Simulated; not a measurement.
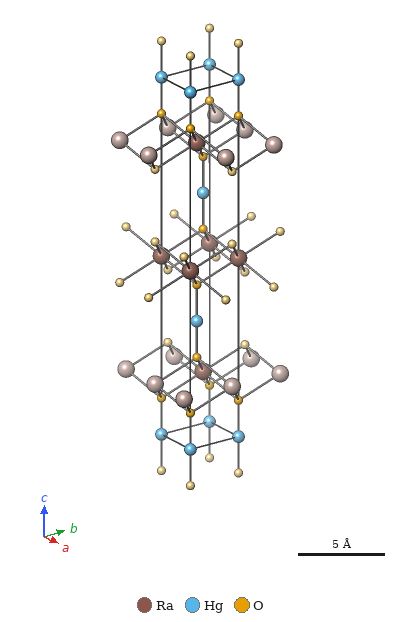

**Figure 1.** The input geometry (ball-and-stick view of the cell 3 times as large as that of the calculation, set on its symmetry axes, seen slightly off an axis; neighbours outside the cell are drawn fainter). Near neighbours in the crystal (not all of them lie inside the picture): Ra has 6 O at 2.98 Å; Hg has 2 O at 2.17 Å; O has 1 Hg at 2.17 Å and 3 Ra at 2.98 Å.

## Run report: RaHgO2, geometry relaxation (part 1 of 2)

The run: geometry relaxation of RaHgO2 (R-3m, 4 atoms in the cell). Method and program: DFT PBE, scalar-relativistic, plane waves, PAW, no spin polarisation.

The structure was built on a prototype by a generator; it need not be a known phase.

Output:
```
basis.fft_grid_basis auto: the FFT boxes are laid along the combinations [[1, 0, -1], [0, 1, -1], [0, 0, 1]] of the cell's own vectors, 4.558, 4.558 and 7.596 Å long. The dense box has 45×45×72 points. Along the cell's own vectors, as sized, it would have 72×72×72, 2.56 times as many. Of the 12 symmetry operations that the crystal satisfies within crystal.symmetry.tolerance (time reversal apart; of a slab, those that keep its plane) the dense box along the cell's own vectors carries 12, and the one as laid loses 8 of those. basis.fft_grid_basis: typed keeps the cell's own vectors: state it where this run's energies or levels are differenced outside the engine with another run's, or held beside a run that keeps those vectors.
Engine: dft, aarch64-unknown-linux-gnu
Pseudopotentials: kind: paw
Pseudopotential: Ra, paw, valence charge 20, recommended cutoff 540 eV (normal), Ra.paw
Pseudopotential: Hg, paw, valence charge 20, recommended cutoff 420 eV (normal), Hg.paw
Pseudopotential: O, paw, valence charge 6, recommended cutoff 420 eV (normal), O.paw
Functional definition: PBE
  parameter kappa = 0.804
  parameter beta = 0.06672455060314922
  exchange = pbe_x(kappa = kappa, mu = beta*pi^2/3)
  correlation = pbe_c(beta = beta)
Crystal: 4 atoms, lattice volume = 128.216 Å³
Basis set: ecut = 600 eV, 4259 PW (Γ), FFT grids on a1−a3, a2−a3, a3, exchange–correlation on 90×90×144 points (8 copies of the dense FFT grid, shifted against one another)
Bands: 32, of which v1, the nominal top of the filled ones, is band 26 counted from 1 (25 counted from 0)
Symmetry: 12 space group operations
Space group: R-3m (ITA 166), of the structure as read, at distance tolerance 5.0e-5 Å
k-points: 32 of 216
Non-local potential: Ra, projectors of the file, l = 0: 3, l = 1: 3, l = 2: 3, l = 3: 3
Non-local potential: Hg, projectors of the file, l = 0: 3, l = 1: 2, l = 2: 2, l = 3: 1
Non-local potential: O, projectors of the file, l = 0: 2, l = 1: 2, l = 2: 1
PAW form: soft (Blöchl's): semilocal exchange-correlation on the pseudo side does not see the compensation charge
PAW one-centre angular grid: Ra, 590 points (default); XC on 64 Gauss nodes
PAW one-centre angular grid: Hg, 590 points (default); XC on 64 Gauss nodes
PAW one-centre angular grid: O, 110 points (default); XC on 64 Gauss nodes
Initial density: superposition of atomic densities (chi_scale 0.1, normalization cell, long waves kept (reshape's long-wave potential 0.09 eV rms))
Initial wavefunctions: pseudopotential atomic-orbital guess
Functional: x = pbe(κ = 0.804, μ = 0.2195149727645171), c = pbe(β = 0.06672455060314922)
SCF iter   1: F=—  HF=-30311.097160 eV  |F-HF|=—  |Δ(HF+E_count)|=         —  Δρ=8.08e-2  dr2=1.32e1  ethr=3.10e-3  ⟨swp⟩=11.7  Hψ=6076  notcnv=0
preconditioner: auto → Resta (q_TF=auto, 2.347 Å⁻¹)  ε∞=4.4  [insulator: Δε(μ)=0.875 eV  Ē_g=10.002 eV  σ=0.050 eV  W_gap=1.00  n_scr=28 (ndim 8)  ℏωp=18.6 eV  f_vac=0.163  D(μ)=0.00/eV (n_scr^D=0)  ε∞_Penn≈4.4]
SCF iter   2: F=—  HF=-30308.250116 eV  |F-HF|=—  |Δ(HF+E_count)|=    2.85e0  Δρ=3.88e-2  dr2=3.90e0  ethr=3.10e-3  ⟨swp⟩=4.6  Hψ=2295  notcnv=0  defer=44
SCF iter   3: F=—  HF=-30307.436993 eV  |F-HF|=—  |Δ(HF+E_count)|=   8.13e-1  Δρ=2.33e-2  dr2=1.03e0  ethr=3.10e-3  ⟨swp⟩=4.3  Hψ=1944  notcnv=0  defer=44
SCF iter   4: F=—  HF=-30307.096184 eV  |F-HF|=—  |Δ(HF+E_count)|=   3.41e-1  Δρ=6.13e-3  dr2=9.82e-2  ethr=1.99e-3  ⟨swp⟩=4.2  Hψ=2097  notcnv=0  defer=52
SCF iter   5: F=—  HF=-30307.079156 eV  |F-HF|=—  |Δ(HF+E_count)|=   1.70e-2  Δρ=2.42e-3  dr2=1.17e-2  ethr=1.89e-4  ⟨swp⟩=4.6  Hψ=1861  notcnv=0  defer=52
SCF iter   6: F=—  HF=-30307.084367 eV  |F-HF|=—  |Δ(HF+E_count)|=   5.21e-3  Δρ=8.23e-4  dr2=1.21e-3  ethr=2.25e-5  ⟨swp⟩=2.2  Hψ=1595  notcnv=0  defer=52
SCF iter   7: F=—  HF=-30307.085556 eV  |F-HF|=—  |Δ(HF+E_count)|=   1.19e-3  Δρ=1.85e-4  dr2=5.99e-5  ethr=2.32e-6  ⟨swp⟩=2.0  Hψ=1569  notcnv=0  defer=52
SCF iter   8: F=—  HF=-30307.085825 eV  |F-HF|=—  |Δ(HF+E_count)|=   2.69e-4  Δρ=4.56e-5  dr2=3.52e-6  ethr=1.15e-7  ⟨swp⟩=2.0  Hψ=1484  notcnv=0  defer=52
SCF iter   9: F=—  HF=-30307.085838 eV  |F-HF|=—  |Δ(HF+E_count)|=   1.27e-5  Δρ=1.12e-5  dr2=1.73e-7  ethr=6.77e-9  ⟨swp⟩=2.0  Hψ=1437  notcnv=0  defer=52
SCF iter  10: F=-30307.085839 eV  HF=-30307.085839 eV  |F-HF|=5.36e-8  |Δ(HF+E_count)|=   8.01e-7  Δρ=2.99e-6  dr2=1.55e-8  ethr=1.92e-10  ⟨swp⟩=15.2  Hψ=7102  notcnv=0
SCF 1 converged in 10 iterations: F = -30307.085839 eV  dr2 = 1.55e-8
  greatest PAW one-centre occupation: 1.000 electrons in one spin orbital (limit 2), on the Hg atom at site 1 (counted from 0), in its partial waves of l = 0
relax step   1: F+E_penalty+E_count = -30307.08583897 eV  Δ(F+E_penalty+E_count) = +0.000e0 eV  max|allowed force component| = 1.435e0 eV/Å  Δτ_max = 0.0000 Å  P = -7.241 GPa  Ω = 128.216 Å³  fix = [volume]  reactions: volume -7.241 GPa  (10 SCF iters, dr2 threshold 1.00e-7 eV, accepted)
Basis set: ecut = 600 eV, 4311 PW (Γ), FFT grids on a1−a3, a2−a3, a3, exchange–correlation on 90×90×144 points (8 copies of the dense FFT grid, shifted against one another)
Initial density: handed on by an earlier stage of this run
Initial wavefunctions: those handed on with the density
iter 1 solved again at ethr=3.38e-4 eV; its pass at ethr=3.10e-3 eV (dr2=1.76e-1 eV) is discarded
SCF iter   1: F=—  HF=-30307.449804 eV  |F-HF|=—  |Δ(HF+E_count)|=         —  Δρ=1.31e-2  dr2=1.75e-1  ethr=3.38e-4  ⟨swp⟩=1.6  Hψ=6916  notcnv=0
preconditioner: auto → Resta (q_TF=auto, 2.347 Å⁻¹)  ε∞=3.7  [insulator: Δε(μ)=2.038 eV  Ē_g=11.233 eV  σ=0.050 eV  W_gap=1.00  n_scr=28 (ndim 8)  ℏωp=18.6 eV  f_vac=0.283  D(μ)=0.00/eV (n_scr^D=0)  ε∞_Penn≈3.7]
SCF iter   2: F=—  HF=-30307.424095 eV  |F-HF|=—  |Δ(HF+E_count)|=   2.57e-2  Δρ=6.56e-3  dr2=4.04e-2  ethr=3.37e-4  ⟨swp⟩=2.8  Hψ=1791  notcnv=0
SCF iter   3: F=—  HF=-30307.417369 eV  |F-HF|=—  |Δ(HF+E_count)|=   6.73e-3  Δρ=2.56e-3  dr2=2.75e-3  ethr=7.78e-5  ⟨swp⟩=2.0  Hψ=1781  notcnv=0  defer=25
SCF iter   4: F=—  HF=-30307.418186 eV  |F-HF|=—  |Δ(HF+E_count)|=   8.18e-4  Δρ=3.54e-4  dr2=1.09e-4  ethr=5.29e-6  ⟨swp⟩=2.0  Hψ=1441  notcnv=0  defer=25
SCF iter   5: F=—  HF=-30307.418378 eV  |F-HF|=—  |Δ(HF+E_count)|=   1.92e-4  Δρ=1.03e-4  dr2=1.67e-5  ethr=2.09e-7  ⟨swp⟩=2.0  Hψ=1527  notcnv=0  defer=25
SCF iter   6: F=—  HF=-30307.418410 eV  |F-HF|=—  |Δ(HF+E_count)|=   3.17e-5  Δρ=2.99e-5  dr2=1.51e-6  ethr=3.21e-8  ⟨swp⟩=2.0  Hψ=1426  notcnv=0  defer=25
SCF iter   7: F=-30307.418412 eV  HF=-30307.418412 eV  |F-HF|=7.28e-8  |Δ(HF+E_count)|=   1.74e-6  Δρ=5.83e-6  dr2=6.37e-8  ethr=7.69e-10  ⟨swp⟩=10.4  Hψ=5530  notcnv=0
SCF 2 converged in 7 iterations: F = -30307.418412 eV  dr2 = 6.37e-8
relax step   2: F+E_penalty+E_count = -30307.41841198 eV  Δ(F+E_penalty+E_count) = -3.326e-1 eV  max|allowed force component| = 2.632e-1 eV/Å  Δτ_max = 0.0363 Å  P = -5.358 GPa  Ω = 128.216 Å³  energy of the carried Pulay correction = +2.718e-16 eV  fix = [volume]  reactions: volume -5.358 GPa  (7 SCF iters, dr2 threshold 4.00e-7 eV, accepted)
Basis set: ecut = 600 eV, 4299 PW (Γ), FFT grids on a1−a3, a2−a3, a3, exchange–correlation on 90×90×144 points (8 copies of the dense FFT grid, shifted against one another)
iter 1 solved again at ethr=1.60e-5 eV; its pass at ethr=3.10e-3 eV (dr2=8.33e-3 eV) is discarded
SCF iter   1: F=—  HF=-30307.428431 eV  |F-HF|=—  |Δ(HF+E_count)|=         —  Δρ=3.49e-3  dr2=8.17e-3  ethr=1.60e-5  ⟨swp⟩=3.5  Hψ=6982  notcnv=0
preconditioner: auto → Resta (q_TF=auto, 2.347 Å⁻¹)  ε∞=3.7  [insulator: Δε(μ)=2.005 eV  Ē_g=11.277 eV  σ=0.050 eV  W_gap=1.00  n_scr=28 (ndim 8)  ℏωp=18.6 eV  f_vac=0.286  D(μ)=0.00/eV (n_scr^D=0)  ε∞_Penn≈3.7]
SCF iter   2: F=—  HF=-30307.427964 eV  |F-HF|=—  |Δ(HF+E_count)|=   4.67e-4  Δρ=1.84e-3  dr2=1.85e-3  ethr=1.57e-5  ⟨swp⟩=2.2  Hψ=1611  notcnv=0
SCF iter   3: F=—  HF=-30307.427950 eV  |F-HF|=—  |Δ(HF+E_count)|=   1.37e-5  Δρ=9.48e-4  dr2=5.21e-4  ethr=3.57e-6  ⟨swp⟩=2.0  Hψ=1465  notcnv=0
SCF iter   4: F=—  HF=-30307.428108 eV  |F-HF|=—  |Δ(HF+E_count)|=   1.58e-4  Δρ=4.23e-4  dr2=1.25e-4  ethr=1.00e-6  ⟨swp⟩=1.6  Hψ=1049  notcnv=0
SCF iter   5: F=—  HF=-30307.428239 eV  |F-HF|=—  |Δ(HF+E_count)|=   1.32e-4  Δρ=9.38e-5  dr2=9.24e-6  ethr=2.40e-7  ⟨swp⟩=2.0  Hψ=1432  notcnv=0
SCF iter   6: F=-30307.428246 eV  HF=-30307.428246 eV  |F-HF|=4.36e-7  |Δ(HF+E_count)|=   6.30e-6  Δρ=1.36e-5  dr2=3.24e-7  ethr=7.69e-10  ⟨swp⟩=7.6  Hψ=6133  notcnv=0
SCF 3 converged in 6 iterations: F = -30307.428246 eV  dr2 = 3.24e-7
relax step   3: F+E_penalty+E_count = -30307.42824604 eV  Δ(F+E_penalty+E_count) = -9.834e-3 eV  max|allowed force component| = 1.040e-1 eV/Å  Δτ_max = 0.0166 Å  P = -4.594 GPa  Ω = 128.216 Å³  energy of the carried Pulay correction = -9.637e-19 eV  fix = [volume]  reactions: volume -4.594 GPa  (6 SCF iters, dr2 threshold 4.00e-7 eV, accepted)
Basis set: ecut = 600 eV, 4329 PW (Γ), FFT grids on a1−a3, a2−a3, a3, exchange–correlation on 90×90×144 points (8 copies of the dense FFT grid, shifted against one another)
iter 1 solved again at ethr=1.47e-6 eV; its pass at ethr=3.10e-3 eV (dr2=7.62e-4 eV) is discarded
SCF iter   1: F=—  HF=-30307.430095 eV  |F-HF|=—  |Δ(HF+E_count)|=         —  Δρ=1.10e-3  dr2=6.53e-4  ethr=1.47e-6  ⟨swp⟩=2.2  Hψ=6311  notcnv=0
preconditioner: auto → Resta (q_TF=auto, 2.347 Å⁻¹)  ε∞=3.7  [insulator: Δε(μ)=1.950 eV  Ē_g=11.257 eV  σ=0.050 eV  W_gap=1.00  n_scr=28 (ndim 8)  ℏωp=18.6 eV  f_vac=0.285  D(μ)=0.00/eV (n_scr^D=0)  ε∞_Penn≈3.7]
SCF iter   2: F=—  HF=-30307.430090 eV  |F-HF|=—  |Δ(HF+E_count)|=   4.98e-6  Δρ=5.79e-4  dr2=1.54e-4  ethr=1.26e-6  ⟨swp⟩=2.0  Hψ=1420  notcnv=0
SCF iter   3: F=—  HF=-30307.430160 eV  |F-HF|=—  |Δ(HF+E_count)|=   7.07e-5  Δρ=2.91e-4  dr2=5.37e-5  ethr=2.97e-7  ⟨swp⟩=2.0  Hψ=1377  notcnv=0
SCF iter   4: F=—  HF=-30307.430175 eV  |F-HF|=—  |Δ(HF+E_count)|=   1.43e-5  Δρ=4.72e-5  dr2=2.51e-6  ethr=1.03e-7  ⟨swp⟩=2.0  Hψ=1389  notcnv=0
SCF iter   5: F=-30307.430177 eV  HF=-30307.430177 eV  |F-HF|=1.02e-7  |Δ(HF+E_count)|=   2.74e-6  Δρ=1.31e-5  dr2=2.58e-7  ethr=7.69e-10  ⟨swp⟩=8.3  Hψ=5394  notcnv=0
SCF 4 converged in 5 iterations: F = -30307.430177 eV  dr2 = 2.58e-7
relax step   4: F+E_penalty+E_count = -30307.43017747 eV  Δ(F+E_penalty+E_count) = -1.931e-3 eV  max|allowed force component| = 2.749e-3 eV/Å  Δτ_max = 0.0063 Å  P = -4.822 GPa  Ω = 128.216 Å³  energy of the carried Pulay correction = -2.891e-18 eV  fix = [volume]  reactions: volume -4.822 GPa  (5 SCF iters, dr2 threshold 4.00e-7 eV, accepted)
Initial wavefunctions: pseudopotential atomic-orbital guess (no wavefunctions were taken with the density)
iter 1 solved again at ethr=7.00e-7 eV; its pass at ethr=3.10e-3 eV (dr2=3.64e-4 eV) is discarded
SCF iter   1: F=—  HF=-30307.426917 eV  |F-HF|=—  |Δ(HF+E_count)|=         —  Δρ=1.44e-4  dr2=7.62e-7  ethr=7.00e-7  ⟨swp⟩=3.0  Hψ=7637  notcnv=0
eigensolver tolerance schedule: the retry pair's looser diagonalisation over-reported the residual by 476.56 of it (diagonalisation noise at 0.12 of the residual, at the tolerance the schedule requests for it); recorded, not acted on — ethr = c·dr2/N_el stays at c = 1.0e-1
preconditioner: auto → Resta (q_TF=auto, 2.347 Å⁻¹)  ε∞=3.7  [insulator: Δε(μ)=1.956 eV  Ē_g=11.259 eV  σ=0.050 eV  W_gap=1.00  n_scr=28 (ndim 8)  ℏωp=18.6 eV  f_vac=0.285  D(μ)=0.00/eV (n_scr^D=0)  ε∞_Penn≈3.7]
SCF iter   2: F=—  HF=-30307.429336 eV  |F-HF|=—  |Δ(HF+E_count)|=   2.42e-3  Δρ=7.35e-5  dr2=4.39e-7  ethr=1.47e-9  ⟨swp⟩=3.4  Hψ=2240  notcnv=0
SCF iter   3: F=—  HF=-30307.429980 eV  |F-HF|=—  |Δ(HF+E_count)|=   6.44e-4  Δρ=3.31e-5  dr2=1.04e-7  ethr=8.44e-10  ⟨swp⟩=2.0  Hψ=1536  notcnv=0
SCF iter   4: F=—  HF=-30307.430125 eV  |F-HF|=—  |Δ(HF+E_count)|=   1.45e-4  Δρ=1.09e-5  dr2=2.16e-8  ethr=2.00e-10  ⟨swp⟩=2.0  Hψ=1494  notcnv=0
SCF iter   5: F=—  HF=-30307.430141 eV  |F-HF|=—  |Δ(HF+E_count)|=   1.59e-5  Δρ=3.14e-6  dr2=5.50e-9  ethr=4.15e-11  ⟨swp⟩=2.0  Hψ=1472  notcnv=0
SCF iter   6: F=-30307.430142 eV  HF=-30307.430142 eV  |F-HF|=7.04e-9  |Δ(HF+E_count)|=   1.16e-6  Δρ=4.17e-7  dr2=3.43e-10  ethr=4.92e-12  ⟨swp⟩=6.6  Hψ=4239  notcnv=0
SCF 5 converged in 6 iterations: F = -30307.430142 eV  dr2 = 3.43e-10
relax step   5: F+E_penalty+E_count = -30307.43014227 eV  Δ(F+E_penalty+E_count) = +3.520e-5 eV  max|allowed force component| = 2.755e-3 eV/Å  Δτ_max = 0.0000 Å  P = -4.823 GPa  Ω = 128.216 Å³  fix = [volume]  reactions: volume -4.823 GPa  stress off target by 2.06e-2 GPa on what of the cell is left free  SCF on the basis re-selected at this cell (its energy is not comparable with the rows above)  (6 SCF iters)
```

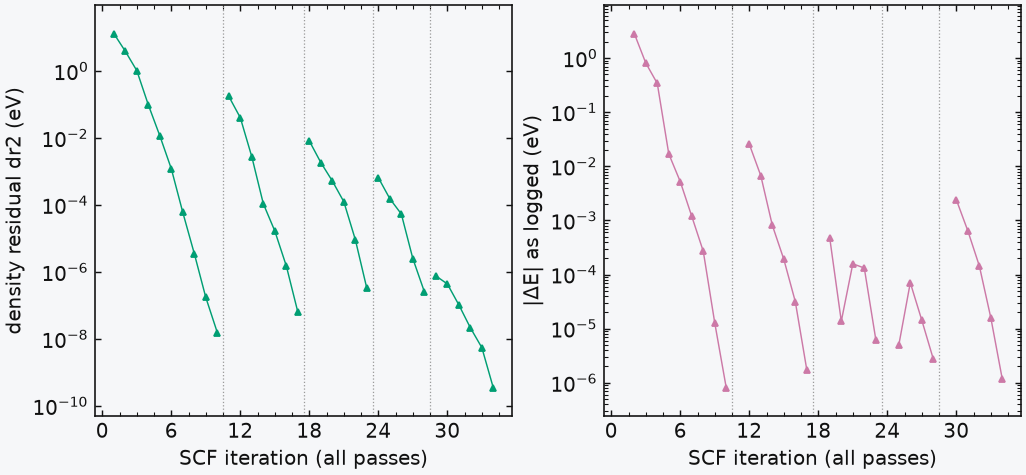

**Figure 2.** Convergence of the self-consistent field: density residual dr2 and size of the energy change against the SCF iteration. The dotted lines part the SCF passes of the relaxation: geometry steps, rejected trials and re-solves on a re-selected basis. The 5 passes take 5 to 10 iterations each, 34 in all.

The PBE fixed-volume relaxation behind this (4 atoms in its input) took 33 s of wall time on 4 threads of Arm Neoverse N1, with a peak memory of 0.86 GiB. Command: `dft run input.yaml --threads 4 --pin off --max-ram 6144MiB --backend cpu --events-out ev --progress --plain --runs-dir out`. The host was shared, and the program was a development build.
